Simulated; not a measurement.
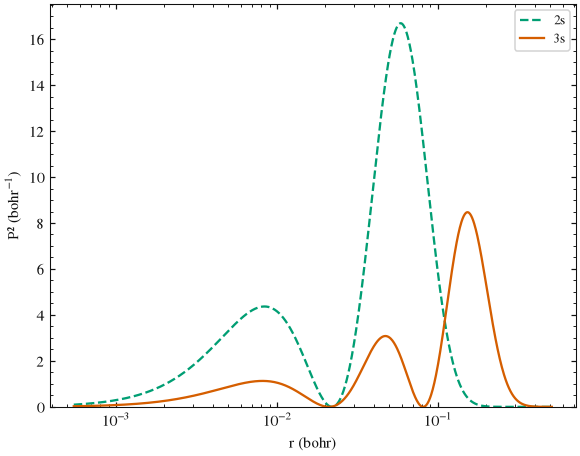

System: U⁷⁴⁺ (Z = 92, 18 electrons), configuration [Ar]. All numbers are computed, not measured: non-relativistic Kohn-Sham, BLYP, spin-polarised, spherical densities, point nucleus (the in-house radial solver).

The plot shows the radial probability densities P² of 3s and 2s.

Describe it and give its main numbers.

2s: outer maximum at 0.0588 bohr, ⟨r⟩ = 0.0681 bohr, 1 node, eigenvalue −23.46 keV; 3s: outer maximum at 0.153 bohr, ⟨r⟩ = 0.160 bohr, 2 nodes, eigenvalue −9598 eV.

The run behind this took 0.08 s of wall time on one thread (processor not recorded).
